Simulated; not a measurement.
# Honeycomb PbTe monolayer in a perpendicular field

Wanted: the out-of-plane response of the honeycomb PbTe monolayer. A positive field points along +c.

Method: plane-wave DFT, PBE-D3(BJ), built-in PAW.

## (1) The starting structure

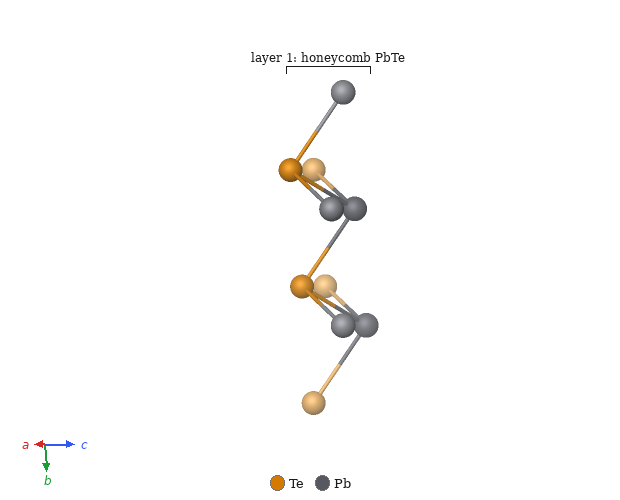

Start, viewed from the side, with the c axis across the page; tellurium orange, lead dark grey. 1×2×1 cells are drawn. Some periodic images of atoms are drawn too.

The cell holds 2 atoms: 1 Te and 1 Pb. Cell: a = 4.290 Å, b = 4.290 Å, c = 34.400 Å, α = 90.0°, β = 90.0°, γ = 120.0°. Vacuum lies along c.

## (2) Relaxation

The starting cell is a guess, so the in-plane lattice and the atoms are relaxed first, with the slab cut off from its images along the normal.

input.yaml reads:

```yaml
crystal:
  lattice:
    - [4.29, 0.0, 0.0]
    - [-2.145, 3.7152489822, 0.0]
    - [0.0, 0.0, 34.3999999991]
  atoms:
    - { symbol: Te, position: [0.6666666667, 0.3333333333, 0.4752906977] }
    - { symbol: Pb, position: [0.3333333333, 0.6666666667, 0.5247093023] }
  periodic: [true, true, false]
kpoints:
  mp_grid: { grid: [12, 12, 1] }
hamiltonian:
  xc: pbe
  dispersion: d3bj
scf:
  occupations: { method: fermi_dirac, width: 0.05 }
  convergence: { dr2_threshold: 1.0e-09 }
relax:
  f_tol: 0.004
  max_steps: 90
  cell: {}
output:
  write_potential: true
  write_density: true
  volumetric_format: npy
```

Started as:

```
dft run input.yaml --threads 2 --pin off --max-ram 3072MiB --backend cpu --events-out ev --progress --plain --runs-dir out
```

Numbers of over 12 decimals in the logs are rounded to 6 here.

The log of the run:

```text
Warning: relax.cell: scf.convergence.dr2_threshold = 1e-9 eV is looser than the 1.4610271025e-10 eV advised for a relaxation that steers and ends on the stress (1e-10 eV for each atom of the cell: 2, times the square of relax.cell.stress_2d_tol = 0.05 N/m over 11.7 Å (the atoms' height at the walk's start and 5 Å past either face), 4.274e-2 GPa, over a crystal's default 0.05). What an SCF threshold leaves in a stress goes as its square root, and in the free energy as the threshold itself, and one threshold admits the most on a small cell: [figures from the program's tests cut] Set scf.convergence.dr2_threshold to 1.4610271025e-10 eV or tighter. [rest of the remark cut]
Engine: dft, x86_64-unknown-linux-gnu
Pseudopotentials: kind: paw
Pseudopotential: Te, paw, valence charge 16, recommended cutoff 420 eV (normal), Te.paw
Pseudopotential: Pb, paw, valence charge 14, recommended cutoff 420 eV (normal), Pb.paw
Functional definition: PBE
  parameter kappa = 0.804
  parameter beta = 0.066725
  exchange = pbe_x(kappa = kappa, mu = beta*pi^2/3)
  correlation = pbe_c(beta = beta)
Crystal: 2 atoms, lattice volume = 548.282 Å³
Basis set: ecut = 420 eV, 10669 PW (Γ), exchange–correlation on 60×60×480 points (8 copies of the dense FFT grid, shifted against one another)
Bands: 19, of which v1, the nominal top of the filled ones, is band 15 counted from 1 (14 counted from 0)
Symmetry: 6 space group operations
Space group: P3m1 (ITA 156), of the structure as read, at distance tolerance 8.2e-5 Å
k-points: 19 of 144 (time reversal used)
Non-local potential: Te, projectors of the file, l = 0: 2, l = 1: 2, l = 2: 2, l = 3: 2
Non-local potential: Pb, projectors of the file, l = 0: 2, l = 1: 2, l = 2: 2, l = 3: 2
PAW form: soft (Blöchl's): semilocal exchange-correlation on the pseudo side does not see the compensation charge
PAW one-centre angular grid: Te, 590 points (default); XC on 64 Gauss nodes
PAW one-centre angular grid: Pb, 590 points (default); XC on 64 Gauss nodes
Initial density: superposition of atomic densities (neutral atoms: chi_scale 0, normalization atom), corrected by the library's trained network
Initial wavefunctions: pseudopotential atomic-orbital guess
Functional: x = pbe(κ = 0.804, μ = 0.219515), c = pbe(β = 0.066725)
SCF iter   1: F=—  HF=-18887.186199 eV  |F-HF|=—  |Δ(HF+E_count)|=         —  Δρ=6.97e-4  dr2=8.56e-3  ethr=1.77e-3  ⟨swp⟩=11.8  Hψ=2870  notcnv=0
preconditioner: auto → Resta (q_TF=auto, 1.681 Å⁻¹)  ε∞=1.3  [insulator: Δε(μ)=1.633 eV  Ē_g=13.964 eV  σ=0.050 eV  W_gap=1.00  n_scr=18 (ndim 8)  ℏωp=7.1 eV  f_vac=0.818  D(μ)=0.00/eV (n_scr^D=0)  ε∞_Penn≈1.3  vacuum switching on, ρ_ref=1.4e-2 e/Å³]
SCF iter   2: F=—  HF=-18887.190114 eV  |F-HF|=—  |Δ(HF+E_count)|=   3.91e-3  Δρ=6.56e-4  dr2=3.01e-2  ethr=2.85e-5  ⟨swp⟩=4.6  Hψ=1087  notcnv=0
SCF iter   3: F=—  HF=-18887.187503 eV  |F-HF|=—  |Δ(HF+E_count)|=   2.61e-3  Δρ=3.33e-4  dr2=4.26e-3  ethr=2.85e-5  ⟨swp⟩=3.9  Hψ=678  notcnv=0
SCF iter   4: F=—  HF=-18887.187741 eV  |F-HF|=—  |Δ(HF+E_count)|=   2.39e-4  Δρ=1.09e-4  dr2=1.62e-4  ethr=1.42e-5  ⟨swp⟩=2.7  Hψ=489  notcnv=0
SCF iter   5: F=—  HF=-18887.187896 eV  |F-HF|=—  |Δ(HF+E_count)|=   1.55e-4  Δρ=3.26e-5  dr2=2.09e-5  ethr=5.41e-7  ⟨swp⟩=3.1  Hψ=675  notcnv=0
SCF iter   6: F=—  HF=-18887.187894 eV  |F-HF|=—  |Δ(HF+E_count)|=   1.97e-6  Δρ=7.06e-6  dr2=3.81e-7  ethr=6.95e-8  ⟨swp⟩=2.0  Hψ=482  notcnv=0
SCF iter   7: F=—  HF=-18887.187818 eV  |F-HF|=—  |Δ(HF+E_count)|=   7.61e-5  Δρ=3.32e-6  dr2=1.18e-7  ethr=1.27e-9  ⟨swp⟩=3.0  Hψ=694  notcnv=0
SCF iter   8: F=—  HF=-18887.187818 eV  |F-HF|=—  |Δ(HF+E_count)|=   2.95e-8  Δρ=2.46e-6  dr2=5.35e-8  ethr=3.92e-10  ⟨swp⟩=2.8  Hψ=684  notcnv=0
SCF iter   9: F=—  HF=-18887.187818 eV  |F-HF|=—  |Δ(HF+E_count)|=   1.51e-8  Δρ=7.33e-7  dr2=5.52e-9  ethr=1.78e-10  ⟨swp⟩=2.1  Hψ=621  notcnv=0
SCF iter  10: F=-18887.187818 eV  HF=-18887.187818 eV  |F-HF|=1.96e-10  |Δ(HF+E_count)|=  9.42e-10  Δρ=1.89e-7  dr2=4.81e-10  ethr=3.33e-12  ⟨swp⟩=11.1  Hψ=2420  notcnv=0
SCF 1 converged in 10 iterations: F = -18887.187818 eV  dr2 = 4.81e-10
  greatest PAW one-centre occupation: 0.998 electrons in one spin orbital (limit 2), on the Te atom at site 0 (counted from 0), in its partial waves of l = 2
relax step   1: F+E_penalty+E_count = -18887.18781831 eV  Δ(F+E_penalty+E_count) = +0.000e0 eV  max|allowed force component| = 1.529e-2 eV/Å  Δτ_max = 0.0000 Å  P = -0.201 N/m  Ω = 548.282 Å³  fix = [c, alpha, beta]  reactions: c -0.000 N/m  (10 SCF iters, accepted)
Crystal: 2 atoms, lattice volume = 544.967 Å³
Basis set: ecut = 420 eV, 10585 PW (Γ), exchange–correlation on 60×60×480 points (8 copies of the dense FFT grid, shifted against one another)
Initial density: handed on by an earlier stage of this run
Initial wavefunctions: those handed on with the density
iter 1 solved again at ethr=4.15e-7 eV; its pass at ethr=3.10e-3 eV (dr2=1.25e-4 eV) is discarded
SCF iter   1: F=—  HF=-18887.189028 eV  |F-HF|=—  |Δ(HF+E_count)|=         —  Δρ=1.07e-4  dr2=1.12e-4  ethr=4.15e-7  ⟨swp⟩=4.0  Hψ=2808  notcnv=0
preconditioner: auto → Resta (q_TF=auto, 1.683 Å⁻¹)  ε∞=1.3  [insulator: Δε(μ)=1.643 eV  Ē_g=13.924 eV  σ=0.050 eV  W_gap=1.00  n_scr=18 (ndim 8)  ℏωp=7.1 eV  f_vac=0.818  D(μ)=0.00/eV (n_scr^D=0)  ε∞_Penn≈1.3  vacuum switching on, ρ_ref=1.4e-2 e/Å³]
SCF iter   2: F=—  HF=-18887.189005 eV  |F-HF|=—  |Δ(HF+E_count)|=   2.37e-5  Δρ=6.62e-5  dr2=7.29e-5  ethr=3.73e-7  ⟨swp⟩=2.3  Hψ=561  notcnv=0
SCF iter   3: F=—  HF=-18887.189005 eV  |F-HF|=—  |Δ(HF+E_count)|=   6.33e-7  Δρ=5.59e-5  dr2=2.07e-4  ethr=2.43e-7  ⟨swp⟩=3.9  Hψ=640  notcnv=0
SCF iter   4: F=—  HF=-18887.188982 eV  |F-HF|=—  |Δ(HF+E_count)|=   2.34e-5  Δρ=1.71e-5  dr2=3.66e-6  ethr=2.43e-7  ⟨swp⟩=2.0  Hψ=408  notcnv=0
SCF iter   5: F=—  HF=-18887.188980 eV  |F-HF|=—  |Δ(HF+E_count)|=   1.47e-6  Δρ=4.57e-6  dr2=1.52e-7  ethr=1.22e-8  ⟨swp⟩=2.8  Hψ=560  notcnv=0
SCF iter   6: F=—  HF=-18887.188906 eV  |F-HF|=—  |Δ(HF+E_count)|=   7.46e-5  Δρ=1.26e-6  dr2=1.42e-8  ethr=5.08e-10  ⟨swp⟩=3.2  Hψ=762  notcnv=0
SCF iter   7: F=-18887.188906 eV  HF=-18887.188906 eV  |F-HF|=2.04e-10  |Δ(HF+E_count)|=   1.38e-9  Δρ=3.25e-7  dr2=7.43e-10  ethr=3.33e-12  ⟨swp⟩=9.9  Hψ=2858  notcnv=0
SCF 2 converged in 7 iterations: F = -18887.188906 eV  dr2 = 7.43e-10
relax step   2: F+E_penalty+E_count = -18887.18890573 eV  Δ(F+E_penalty+E_count) = -1.087e-3 eV  max|allowed force component| = 3.380e-2 eV/Å  Δτ_max = 0.0067 Å  P = -0.182 N/m  Ω = 544.967 Å³  energy of the carried Pulay correction = +5.661e-5 eV  fix = [c, alpha, beta]  reactions: c -0.000 N/m  (7 SCF iters, accepted)
Crystal: 2 atoms, lattice volume = 539.000 Å³
Basis set: ecut = 420 eV, 10477 PW (Γ), exchange–correlation on 60×60×480 points (8 copies of the dense FFT grid, shifted against one another)
iter 1 solved again at ethr=7.37e-7 eV; its pass at ethr=3.10e-3 eV (dr2=2.21e-4 eV) is discarded
SCF iter   1: F=—  HF=-18887.190099 eV  |F-HF|=—  |Δ(HF+E_count)|=         —  Δρ=1.13e-4  dr2=2.36e-4  ethr=7.37e-7  ⟨swp⟩=3.8  Hψ=2854  notcnv=0
preconditioner: auto → Resta (q_TF=auto, 1.686 Å⁻¹)  ε∞=1.3  [insulator: Δε(μ)=1.650 eV  Ē_g=13.943 eV  σ=0.050 eV  W_gap=1.00  n_scr=18 (ndim 8)  ℏωp=7.2 eV  f_vac=0.817  D(μ)=0.00/eV (n_scr^D=0)  ε∞_Penn≈1.3  vacuum switching on, ρ_ref=1.4e-2 e/Å³]
SCF iter   2: F=—  HF=-18887.190174 eV  |F-HF|=—  |Δ(HF+E_count)|=   7.49e-5  Δρ=1.17e-4  dr2=9.63e-4  ethr=7.37e-7  ⟨swp⟩=3.1  Hψ=710  notcnv=0  recentre
SCF iter   3: F=—  HF=-18887.190074 eV  |F-HF|=—  |Δ(HF+E_count)|=   9.99e-5  Δρ=6.24e-5  dr2=5.42e-5  ethr=7.37e-7  ⟨swp⟩=3.2  Hψ=609  notcnv=0
SCF iter   4: F=—  HF=-18887.190056 eV  |F-HF|=—  |Δ(HF+E_count)|=   1.81e-5  Δρ=1.67e-5  dr2=1.16e-6  ethr=1.81e-7  ⟨swp⟩=2.3  Hψ=456  notcnv=0
SCF iter   5: F=—  HF=-18887.189976 eV  |F-HF|=—  |Δ(HF+E_count)|=   7.94e-5  Δρ=3.69e-6  dr2=8.85e-8  ethr=3.86e-9  ⟨swp⟩=3.0  Hψ=629  notcnv=0
SCF iter   6: F=—  HF=-18887.189976 eV  |F-HF|=—  |Δ(HF+E_count)|=   4.22e-8  Δρ=1.02e-6  dr2=6.60e-9  ethr=2.95e-10  ⟨swp⟩=2.6  Hψ=625  notcnv=0
SCF iter   7: F=-18887.189976 eV  HF=-18887.189976 eV  |F-HF|=4.44e-10  |Δ(HF+E_count)|=   1.42e-9  Δρ=3.00e-7  dr2=6.18e-10  ethr=3.33e-12  ⟨swp⟩=10.9  Hψ=2579  notcnv=0
SCF 3 converged in 7 iterations: F = -18887.189976 eV  dr2 = 6.18e-10
relax step   3: F+E_penalty+E_count = -18887.18997639 eV  Δ(F+E_penalty+E_count) = -1.071e-3 eV  max|allowed force component| = 1.942e-2 eV/Å  Δτ_max = 0.0043 Å  P = -0.038 N/m  Ω = 539.000 Å³  energy of the carried Pulay correction = +1.597e-4 eV  fix = [c, alpha, beta]  reactions: c -0.000 N/m  (7 SCF iters, accepted)
[...]
relax step   4: F+E_penalty+E_count = -18887.19003178 eV  Δ(F+E_penalty+E_count) = -5.539e-5 eV  max|allowed force component| = 8.656e-4 eV/Å  Δτ_max = 0.0007 Å  P = +0.001 N/m  Ω = 538.170 Å³  energy of the carried Pulay correction = +1.741e-4 eV  fix = [c, alpha, beta]  reactions: c +0.000 N/m  (6 SCF iters, accepted)
Initial wavefunctions: pseudopotential atomic-orbital guess (no wavefunctions were taken with the density)
iter 1 solved again at ethr=8.98e-7 eV; its pass at ethr=3.10e-3 eV (dr2=2.69e-4 eV) is discarded
SCF iter   1: F=—  HF=-18887.189952 eV  |F-HF|=—  |Δ(HF+E_count)|=         —  Δρ=8.11e-6  dr2=7.19e-8  ethr=8.98e-7  ⟨swp⟩=5.3  Hψ=4216  notcnv=0
eigensolver tolerance schedule: the retry pair's looser diagonalisation over-reported the residual by 3745.42 of it (diagonalisation noise at an unbounded share of the residual, at the tolerance the schedule requests for it); recorded, not acted on — ethr = c·dr2/N_el stays at c = 1.0e-1
preconditioner: auto → Resta (q_TF=auto, 1.686 Å⁻¹)  ε∞=1.3  [insulator: Δε(μ)=1.657 eV  Ē_g=13.951 eV  σ=0.050 eV  W_gap=1.00  n_scr=18 (ndim 8)  ℏωp=7.2 eV  f_vac=0.818  D(μ)=0.00/eV (n_scr^D=0)  ε∞_Penn≈1.3  vacuum switching on, ρ_ref=1.4e-2 e/Å³]
SCF iter   2: F=—  HF=-18887.189858 eV  |F-HF|=—  |Δ(HF+E_count)|=   9.32e-5  Δρ=3.76e-6  dr2=1.43e-8  ethr=2.40e-10  ⟨swp⟩=4.5  Hψ=1036  notcnv=0
SCF iter   3: F=—  HF=-18887.189858 eV  |F-HF|=—  |Δ(HF+E_count)|=   1.79e-8  Δρ=9.81e-7  dr2=9.67e-9  ethr=4.76e-11  ⟨swp⟩=2.7  Hψ=665  notcnv=0
SCF iter   4: F=—  HF=-18887.189858 eV  |F-HF|=—  |Δ(HF+E_count)|=   4.10e-9  Δρ=8.01e-7  dr2=3.97e-8  ethr=3.22e-11  ⟨swp⟩=3.9  Hψ=758  notcnv=0  recentre
SCF iter   5: F=—  HF=-18887.189858 eV  |F-HF|=—  |Δ(HF+E_count)|=   4.18e-9  Δρ=4.53e-7  dr2=2.37e-9  ethr=3.22e-11  ⟨swp⟩=3.0  Hψ=639  notcnv=0
SCF iter   6: F=-18887.189858 eV  HF=-18887.189858 eV  |F-HF|=1.38e-10  |Δ(HF+E_count)|=  1.46e-11  Δρ=1.41e-7  dr2=1.41e-10  ethr=3.33e-12  ⟨swp⟩=13.7  Hψ=3068  notcnv=0
SCF 5 converged in 6 iterations: F = -18887.189858 eV  dr2 = 1.41e-10
relax step   5: F+E_penalty+E_count = -18887.18985836 eV  Δ(F+E_penalty+E_count) = +1.734e-4 eV  max|allowed force component| = 9.159e-4 eV/Å  Δτ_max = 0.0000 Å  P = +0.001 N/m  Ω = 538.170 Å³  fix = [c, alpha, beta]  reactions: c +0.000 N/m  stress off target by 1.15e-3 N/m on what of the cell is left free  SCF on the basis re-selected at this cell (its energy is not comparable with the rows above)  (6 SCF iters)
basis re-selected at this cell: Δ(F+E_penalty+E_count) = +1.734e-4 eV, ΔP = -0.000 N/m vs the last step (what re-selecting the basis moved, of the pressure what is left beyond the Pulay correction that the steps carried, after the strain that the cell walked since its last selection, with what the two solves' SCF thresholds leave and, on support functions, any second-order correction that the steps lacked; it is no m [...]
WARN: The input density's exchange-correlation potential varies sharply where the density is thin. Do not read a vacuum level from v_tot or v_xc, or from such a field of the output density. On a cell that repeats whose density bears no net charge and no dipole along the vacuum's axis use v_es (v_loc + v_h of the components); under efield.dipole_correction with no amplitude use v_es + v_field, which holds any external [...]
SCF converged after 6 iterations
Free energy (F): -18887.189858 eV
Harris-Foulkes:  -18887.189858 eV  (|F-HF|=1.38e-10)
Internal energy: -18887.189858 eV  (E = F + TS)
E sigma→0 (E₀):  -18887.189858 eV
Fermi energy:    -4.030501 eV
--- Per-component energies (eV) ---
  E_band       = -709.875863
  E_kinetic    = 468.508104
  E_local      = -41333.363261  (includes V_loc(G=0)·N_el)
  E_nonlocal   = 39.627056
  E_hartree    = 20532.869320
  E_xc         = -344.097849
  E_vxc        = -235.180652  (∫ρ·V_xc dr)
  E_paw        = -15068.197446  (= ΣΔE_a)
  E_vpaw       = -715.205393  (= ΣTr[D̂ρ^β])
  E_aug_tail   = -0.000146  (compensation charges beyond the density's cutoff)
  E_ewald      = 16817.887580
  E_disp       = -0.423217  (pairwise vdW)
  E_smearing   = -0.000000  (= −TS)
  E_closure    = -0.000000  (closes the sum)
  Σ components = -18887.189858   (vs F -18887.189858, Δ=0.00e0)
--- Forces (eV/Å), atoms counted from 1 ---
  atom   1  Te    -0.00000000     0.00000000    -0.00091689
  atom   2  Pb     0.00000000    -0.00000000     0.00091489
  max |Σ_I F_I| component: 2.00e-6 eV/Å
--- 2D stress c σ (N/m, compression-positive) ---
        0.001149      -0.000000       0.000000
       -0.000000       0.001149       0.000000
        0.000000       0.000000       0.000000
  P = ½ c Tr σ = 0.0011 N/m
--- Band table (eV; the first three rows and the last of 19) ---
  k-point 0: bands = [... 11 lower, -11.5540, -5.3641, -4.8552, -4.8552, -3.1978, -1.1362, -1.1362, -0.8503]
  k-point 1: bands = [... 11 lower, -11.5597, -5.4883, -5.1929, -4.9584, -2.8758, -1.3686, -1.0580, -0.7507]
  k-point 2: bands = [... 11 lower, -11.5952, -6.2094, -5.2547, -5.2109, -2.7979, -1.4220, -0.9061, -0.4744]
  k-point 18: bands = [... 11 lower, -12.4627, -7.6022, -6.5666, -6.1672, -2.8820, -1.3643, -0.8963, 1.8446]
  the weakly bound empty levels are not read free of the cell's end (no_gap_told)
--- Relaxed structure (4 steps of the walk, 4 accepted, 1 SCFs on fresh bases) ---
  F+E_penalty+E_count = -18887.18985836 eV   max|allowed force component| = 9.159e-4 eV/Å   (the final SCF, on the basis selected at the relaxed cell)
  cell:  # Å, volume = 538.1700 Å³
    - [4.250257, 0.0, 0]
    - [-2.125129, 3.680831, 0]
    - [0, 0, 34.3999999991]
  atoms:
    - { symbol: Te, position: [0.666667, 0.333333, 0.474991] }
    - { symbol: Pb, position: [0.333333, 0.666667, 0.525009] }
```

Elapsed: 28 s, on 2 threads of Intel Xeon 6975P-C (Granite Rapids), shared host; peak memory 0.85 GiB; 54 s of CPU time.

Step by step:

```
step  energy less that of the first step (eV)  largest force component (eV/Å)  volume (Å³)
   1                                   0.0000                          0.0153       548.28
   2                                  -0.0011                          0.0338       544.97
   3                                  -0.0022                          0.0194       539.00
   4                                  -0.0022                          0.0009       538.17
  5*                                  -0.0020                          0.0009       538.17
```

Relaxation steps marked * repeat the geometry before them on a plane-wave basis chosen anew for their cell, so energy and pressure can jump there.

Forces are held to the 6 operations that the run works with; a distortion that breaks them can't arise in this run.

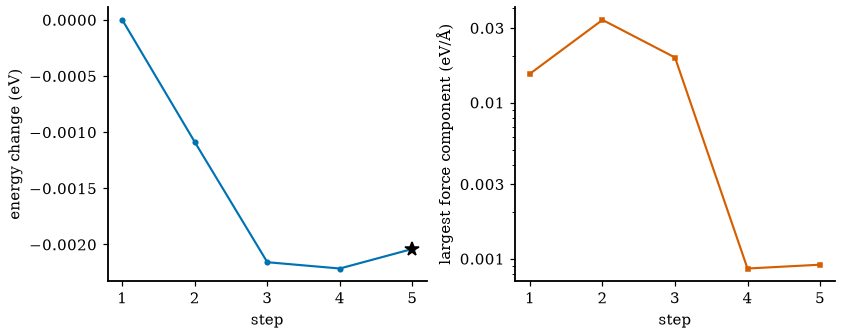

Energy and largest force along the relaxation. Stars mark steps on a basis chosen anew.

```
cell as run  before  after  change
      a (Å)   4.290  4.250  -0.9 %
      b (Å)   4.290  4.250  -0.9 %
```

The atoms that moved most (Å, along periodic axes as changes of fractional coordinates times the final cell, across vacuum about the mean position):

```
atom     dx     dy      dz  length
 Te1  0.000  0.000  -0.010   0.010
 Pb2  0.000  0.000   0.010   0.010
```

The relaxed structure:

```xyz
2
Lattice="4.2503 0.0000 0.0000 -2.1251 3.6808 0.0000 0.0000 0.0000 34.4000" Properties=species:S:1:pos:R:3
Te    2.1251    1.2269   16.3397
Pb    0.0000    2.4539   18.0603
```

The lattice constant a goes from 4.290 to 4.250 Å.

[end of part 1 of 2]

[Logs are printed without paths, hosts, clocks, repeated set-up lines and the standing remarks that a program may print on its own settings, such as how far it seeks lower states.]

[Hosts, paths, dates, database ids (printed as entryN), source tags and the programs' standing remarks are cut or masked in the printed files.]

[Maps of the electrostatic potential energy from the program leave out the sawtooth potential of an applied field or a dipole correction, so their vacuum need not be flat; planar profiles and work functions include it.]
